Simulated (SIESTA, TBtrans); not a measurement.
# Green-function transport: point contact of two Pb(111) tips, apexes (Pb and Pb) 3.41 Å apart as built, 3 x 3 cell, first of a series, part 4 of 4

Aim: the trend of the conductance over a series that starts from point contact of two Pb(111) tips, apexes (Pb and Pb) 3.41 Å apart as built, 3 x 3 cell. The current runs along the third cell vector; the first and last atoms are layers of the leads.

SIESTA 5.4.2 and TBtrans 5.4.2; LDA, numerical atomic orbitals (SZP), PseudoDojo norm-conserving files converted to PSML; Green functions with half-infinite leads (the session's first sound run).

So far, transmission at the Fermi level: step 4 (T(E) at 0 V, case apex distance 3.41 Å) 2.03; step 6 (another cell, case apex distance 3.56 Å) 1.71; step 8 (another cell, case apex distance 3.96 Å) 0.959; step 10 (another cell, case apex distance 4.46 Å) 0.397.

**13. The junction at zero bias, box 34.5 Å, case apex distance 5.76 Å**

This step: LDA, numerical atomic orbitals (SZP), PseudoDojo norm-conserving files converted to PSML; periodic run of the junction (SIESTA 5.4.2).

Changed here: apex distance 5.76 Å.

The input, DEV.fdf:

```
SystemLabel DEV
NumberOfAtoms 71
NumberOfSpecies 1
%block ChemicalSpeciesLabel
  1 82 Pb
%endblock ChemicalSpeciesLabel
LatticeConstant 1.0 Ang
%block LatticeVectors
  10.670241 0.000000 0.000000
  5.335121 9.240700 0.000000
  0.000000 0.000000 34.510311
%endblock LatticeVectors
AtomicCoordinatesFormat Ang
%block AtomicCoordinatesAndAtomicSpecies
  0.000000 0.000000 1.452036 1
  1.778374 3.080233 1.452036 1
  3.556747 6.160467 1.452036 1
  3.556747 0.000000 1.452036 1
  5.335121 3.080233 1.452036 1
  7.113494 6.160467 1.452036 1
  7.113494 0.000000 1.452036 1
  8.891868 3.080233 1.452036 1
  10.670241 6.160467 1.452036 1
  1.778374 1.026744 4.356108 1
  3.556747 4.106978 4.356108 1
  5.335121 7.187211 4.356108 1
  5.335121 1.026744 4.356108 1
  7.113494 4.106978 4.356108 1
  8.891868 7.187211 4.356108 1
  8.891868 1.026744 4.356108 1
  10.670241 4.106978 4.356108 1
  12.448615 7.187211 4.356108 1
  3.556747 2.053489 7.260180 1
  5.335121 5.133722 7.260180 1
  7.113494 8.213956 7.260180 1
  7.113494 2.053489 7.260180 1
  8.891868 5.133722 7.260180 1
  10.670241 8.213956 7.260180 1
  10.670241 2.053489 7.260180 1
  12.448615 5.133722 7.260180 1
  14.226988 8.213956 7.260180 1
  8.891868 3.080233 10.164251 1
  7.113494 6.160467 10.164251 1
  5.335121 3.080233 10.164251 1
  7.113494 4.106978 12.923120 1
  7.113494 4.106978 18.683120 1
  8.891868 3.080233 21.441988 1
  7.113494 6.160467 21.441988 1
  5.335121 3.080233 21.441988 1
  3.556747 2.053489 24.346060 1
  5.335121 5.133722 24.346060 1
  7.113494 8.213956 24.346060 1
  7.113494 2.053489 24.346060 1
  8.891868 5.133722 24.346060 1
  10.670241 8.213956 24.346060 1
  10.670241 2.053489 24.346060 1
  12.448615 5.133722 24.346060 1
  14.226988 8.213956 24.346060 1
  0.000000 0.000000 27.250132 1
  1.778374 3.080233 27.250132 1
  3.556747 6.160467 27.250132 1
  3.556747 0.000000 27.250132 1
  5.335121 3.080233 27.250132 1
  7.113494 6.160467 27.250132 1
  7.113494 0.000000 27.250132 1
  8.891868 3.080233 27.250132 1
  10.670241 6.160467 27.250132 1
  1.778374 1.026744 30.154204 1
  3.556747 4.106978 30.154204 1
  5.335121 7.187211 30.154204 1
  5.335121 1.026744 30.154204 1
  7.113494 4.106978 30.154204 1
  8.891868 7.187211 30.154204 1
  8.891868 1.026744 30.154204 1
  10.670241 4.106978 30.154204 1
  12.448615 7.187211 30.154204 1
  3.556747 2.053489 33.058275 1
  5.335121 5.133722 33.058275 1
  7.113494 8.213956 33.058275 1
  7.113494 2.053489 33.058275 1
  8.891868 5.133722 33.058275 1
  10.670241 8.213956 33.058275 1
  10.670241 2.053489 33.058275 1
  12.448615 5.133722 33.058275 1
  14.226988 8.213956 33.058275 1
%endblock AtomicCoordinatesAndAtomicSpecies
XC.Functional LDA
XC.Authors PW92
PAO.BasisSize SZP
PAO.EnergyShift 0.01 Ry
PAO.SplitNorm 0.15
Mesh.Cutoff 250 Ry
ElectronicTemperature 300 K
Spin non-polarized
MaxSCFIterations 200
SCF.MustConverge true
SCF.DM.Tolerance 0.0001
SCF.H.Tolerance 0.001 eV
SCF.Mixer.Method Pulay
SCF.Mixer.Weight 0.05
SCF.Mixer.History 10
WriteMullikenPop 1
%block kgrid.MonkhorstPack
  2 0 0 0.0
  0 2 0 0.0
  0 0 2 0.0
%endblock kgrid.MonkhorstPack
%block TS.Elecs
  Left
  Right
%endblock TS.Elecs
%block TS.Elec.Left
  HS ELEC.TSHS
  chemical-potential Left
  semi-inf-direction -A3
  electrode-position 1
  bulk false
  Eta 0.0001 eV
  Out-of-core true
  tbt.Out-of-core false
%endblock TS.Elec.Left
%block TS.Elec.Right
  HS ELEC.TSHS
  chemical-potential Right
  semi-inf-direction +A3
  electrode-position end -1
  bulk false
  Eta 0.0001 eV
  Out-of-core true
  tbt.Out-of-core false
%endblock TS.Elec.Right
%block TS.ChemPots
  Left
  Right
%endblock TS.ChemPots
%block TS.ChemPot.Left
  mu V/2
  contour.eq
    begin
      C-Left
      T-Left
    end
%endblock TS.ChemPot.Left
%block TS.Contour.C-Left
  part circle
  from -40.0 eV + V/2 to -10 kT + V/2
  points 25
  method g-legendre
%endblock TS.Contour.C-Left
%block TS.Contour.T-Left
  part tail
  from prev to inf
  points 10
  method g-fermi
%endblock TS.Contour.T-Left
%block TS.ChemPot.Right
  mu -V/2
  contour.eq
    begin
      C-Right
      T-Right
    end
%endblock TS.ChemPot.Right
%block TS.Contour.C-Right
  part circle
  from -40.0 eV - V/2 to -10 kT - V/2
  points 25
  method g-legendre
%endblock TS.Contour.C-Right
%block TS.Contour.T-Right
  part tail
  from prev to inf
  points 10
  method g-fermi
%endblock TS.Contour.T-Right
TS.Elecs.Neglect.Principal true
TS.Contours.Eq.Pole 2.5 eV
%block TS.Contours.nEq
  neq
%endblock TS.Contours.nEq
%block TS.Contour.nEq.neq
  part line
  from -|V|/2 - 5 kT to |V|/2 + 5 kT
  delta 0.02 eV
  method mid-rule
%endblock TS.Contour.nEq.neq
SaveElectrostaticPotential true
DM.UseSaveDM true
SolutionMethod diagon
TS.HS.Save true
```

Run with:

```sh
> OMP_NUM_THREADS=1 mpirun -n 4 siesta DEV.fdf > s5.scf0.out
```

Output:

```text
[...]
initatomlists: Number of atoms, orbitals, and projectors:     71   994  1278
siesta: k-grid: Number of k-points = 8
Attempting to read DM from file... Failed...
InitMesh: MESH = 90 x 90 x 360 = 2916000
[...]
iscf     Eharris(eV)        E_KS(eV)     FreeEng(eV)     dDmax    Ef(eV) dHmax(eV)
[...]
scf:   19  -135664.175708  -135664.175705  -135664.306585  0.000111 -3.538685  0.004373
   scf:   20  -135664.175693  -135664.175699  -135664.306589  0.000084 -3.538469  0.001947
   scf:   21  -135664.175698  -135664.175699  -135664.306589  0.000034 -3.538425  0.001056
   scf:   22  -135664.175697  -135664.175698  -135664.306589  0.000019 -3.538408  0.000586
[...]
SCF Convergence by DM+H criterion
max |DM_out - DM_in|         :     0.0000193434
max |H_out - H_in|      (eV) :     0.0005858759
SCF cycle converged after 22 iterations
siesta:         Total = -135664.175698
siesta:         Fermi =      -3.538408
dhscf: Vacuum level (max, mean) =    0.414162    0.165043 eV
Job completed
```

It took 8.4 min on 4 MPI ranks of Arm Neoverse N1, shared host; peak memory 1.8 GiB.

The largest force on an atom between the electrode layers is 1.7 eV/Å, so this geometry lies well off its minimum at this level.

**14. T(E) at 0 V, box 34.5 Å**

This step: LDA, numerical atomic orbitals (SZP), PseudoDojo norm-conserving files converted to PSML; Hamiltonian of the periodic cell between leads' self-energies (TBtrans 5.4.2).

The input, TBT.fdf:

```
TS.Voltage 0 eV
TBT.HS DEV.TSHS
%block TBT.k
  4 0 0 0.0
  0 4 0 0.0
  0 0 1 0.0
%endblock TBT.k
%block TBT.Contour.line
  from -1.02 eV to 1.02 eV
  delta 0.04 eV
  method mid-rule
%endblock TBT.Contour.line
TBT.T.Bulk true
TBT.DOS.Gf true
TBT.T.Eig 3
TBT.Elecs.Eta 0.0001 eV
%include DEV.fdf
```

Run with:

```sh
> OMP_NUM_THREADS=1 mpirun -n 4 tbtrans TBT.fdf > s5.tbt0.out
```

Output:

```text
[set-up: chosen lines alone; mixer, timer, moment and ruler lines and repeats of a warning are left out throughout]
                           *  WELCOME TO TBtrans  *
reinit: Reading from file TBT.fdf
reinit: System Label: DEV
tbt: Number of transport k-points = 10
tbt: Electronic temperature (reference)             =  300.0000 K
tbt: No applied bias
tbt:           >> Electrodes <<
tbt: >> Left
tbt:   Chemical shift                               =    0.000000 eV
tbt:   Electronic temperature                       =  300.000000 K
tbt:   Electrode self-energy imaginary Eta          =  0.1000E-03 eV
tbt: >> Right
tbt:   Chemical shift                               =    0.000000 eV
tbt:   Electronic temperature                       =  300.000000 K
tbt:   Electrode self-energy imaginary Eta          =  0.1000E-03 eV
ts:              >> TBtrans contour <<
 Left principal cell is perfect!
 Right principal cell is perfect!
Region (17): [A]-device
  [ 28 -- 44 ]
  [ 1 -- 27 ]
  [ 28 -- 31 ]
  [ 45 -- 71 ]
  [ 33 -- 44 ]
Region (4): [TRI] device region
tbt: [memory] sum of electrode and sparse: 34.558 MB
tbt: Estimated file size of DEV.TBT.nc: 1.956 MB
```

Run time: 28 s. Hardware: 4 MPI ranks; peak memory 0.45 GiB.

The run was cut off at its time limit.

The time given ran out before the run ended, so this step gives no result.

**15. The series**

This step: conductance over a series of junctions (SIESTA post-processed).

The members are gathered to read the trend.

Conductance against apex distance:

```
apex distance (Å)  conductance (G0 = 2e²/h, a cell)
            3.410                              2.03
            3.560                              1.71
            3.960                             0.961
            4.460                             0.400
```

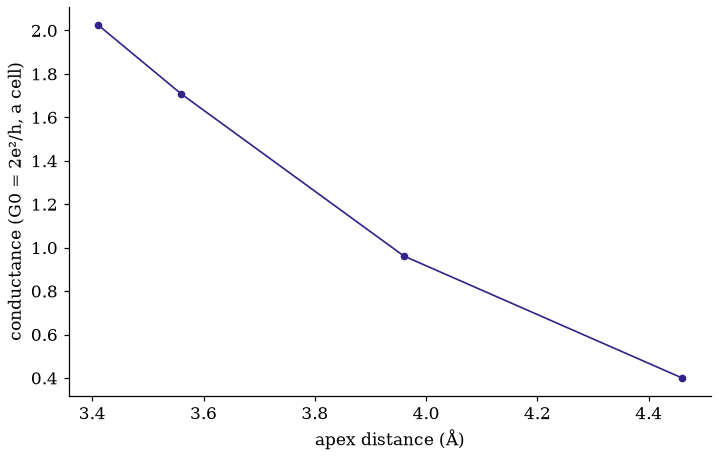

Conductance, plotted against apex distance.

**16. Outcome**

* conductance, apex distance 3.41 Å: 2.03 G₀
* conductance, apex distance 4.46 Å: 0.400 G₀

What this shows: The conductance goes from 2.03 to 0.400 G0 as the apex distance goes from 3.41 to 4.46 Å, falling at every step. The geometry stands as built, unrelaxed; at zero bias the first case bears forces up to 0.83 eV/Å on atoms away from the electrode layers. The lower face lies in the electrode layer itself, so the junction's own Hamiltonian is kept there and the leads enter by their self-energies alone. The transverse mesh and the energy step were not refined, so the conductance is not shown to be converged. Spin-orbit coupling is left out. Of the session's 19 records, 5 are not shown: repeated electrode runs and relaxations, cycles of the same form as earlier ones, some side tests of settings, or summaries that rest on unsound runs.

[Logs are printed without paths, hosts, clocks, repeated set-up lines and the standing remarks that a program may print on its own settings, such as how far it seeks lower states.]

[Hosts, paths, dates, database ids (printed as entryN), source tags and the programs' standing remarks are cut or masked in the printed files.]

[The hand estimate by Mott's formula is printed only where it lies within 25 % of the full integral.]
